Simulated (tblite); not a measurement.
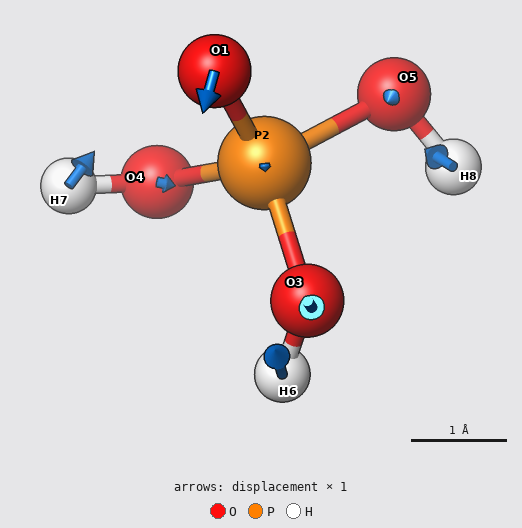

A relaxation of PH$_{3}$O$_{4}$. The starting structure is drawn; blue arrows show the displacements, at their true length. The two geometries are superimposed by the best rigid fit.

The picture is a ball-and-stick view, seen at a tilt.

Theory: GFN2-xTB geometry optimisation, gas phase (tblite 0.8.0). 

**Which element moves most?**

Hydrogen: up to 0.89 Å, against 0.50 Å for oxygen.

**What happened in the run?**

The largest move after the best rigid fit is that of H6, 0.89 Å. By element the largest moves are H 0.89 Å, O 0.50 Å, P 0.10 Å. Near-neighbour distances that change, for instance: P2–O5 1.697 → 1.578 Å, P2–O4 1.695 → 1.607 Å, O1–P2 1.533 → 1.456 Å, P2–O3 1.673 → 1.601 Å. Bond angles that change, for instance: O3–P2–O4 112.8° → 103.2°, O1–P2–O5 107.1° → 116.6°, O3–P2–O5 109.1° → 102.4°. Among other motions, groups turn about P2–O3 by about 120°, P2–O4 by about 40°, P2–O5 by about 35°. The energy falls by 27.3 kcal/mol in 92 geometry steps.
